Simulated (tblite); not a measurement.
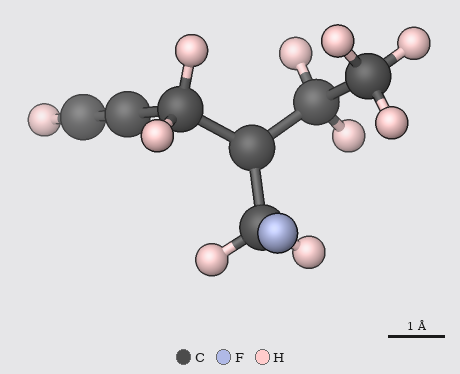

This is the input geometry for a relaxation of C7H10F (multiplicity 2). A ball-and-stick model, seen at a tilt.

Level of theory: GFN2-xTB geometry optimisation, gas phase (tblite).

```xyz
18

C     3.4052   -0.0937    0.6932
C     2.2461    0.2604    0.7858
C     0.8613    0.6790    0.9277
C     0.0610    0.1669   -0.2379
C    -0.7297   -1.1056   -0.0852
C    -2.1497   -0.8435    0.3936
C    -0.1199    1.0297   -1.4275
F    -1.0350    1.9953   -1.1527
H     4.4177   -0.4026    0.6060
H     0.4292    0.3167    1.8733
H     0.7894    1.7745    0.9580
H    -0.7682   -1.6254   -1.0560
H    -0.2284   -1.7827    0.6129
H    -2.1389   -0.3530    1.3727
H    -2.6934   -1.7784    0.4950
H    -2.6987   -0.2047   -0.2912
H     0.8161    1.5237   -1.6990
H    -0.4730    0.4496   -2.2876
```

Where does the relaxation end?

Answer. After 48 geometry steps the energy has fallen by 0.106 eV. F8 moves most after the best rigid fit: 0.15 Å. Largest moves by element: F 0.15 Å, H 0.14 Å, C 0.10 Å. Near-neighbour distances that change, for instance: C7–F8 1.358 → 1.407 Å, C4–C5 1.506 → 1.482 Å, C5–C6 1.521 → 1.542 Å, C1–C2 1.216 → 1.197 Å. Bond angles that change, for instance: F8–C7–H17 107.8° → 104.4°, F8–C7–H18 108.5° → 105.3°, H10–C3–H11 106.2° → 109.0°. Cost: 0.23 s on 1 thread of Arm Neoverse V2 (shared host).

Final geometry:

```xyz
18

C     3.3262   -0.0946    0.6300
C     2.2066    0.2887    0.8095
C     0.8187    0.7112    0.9561
C     0.0313    0.1772   -0.1932
C    -0.7057   -1.1036   -0.0745
C    -2.1531   -0.8731    0.4036
C    -0.0732    1.0005   -1.4140
F    -0.9410    2.0922   -1.2252
H     4.3168   -0.4158    0.5037
H     0.4360    0.3277    1.9061
H     0.7851    1.8053    0.9734
H    -0.7407   -1.6085   -1.0443
H    -0.1999   -1.7591    0.6386
H    -2.1556   -0.4242    1.3938
H    -2.6899   -1.8176    0.4448
H    -2.6699   -0.2032   -0.2788
H     0.8862    1.4582   -1.6880
H    -0.4868    0.4449   -2.2606
```

The end point in the same view:

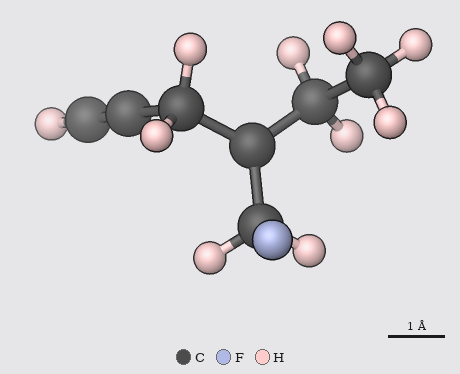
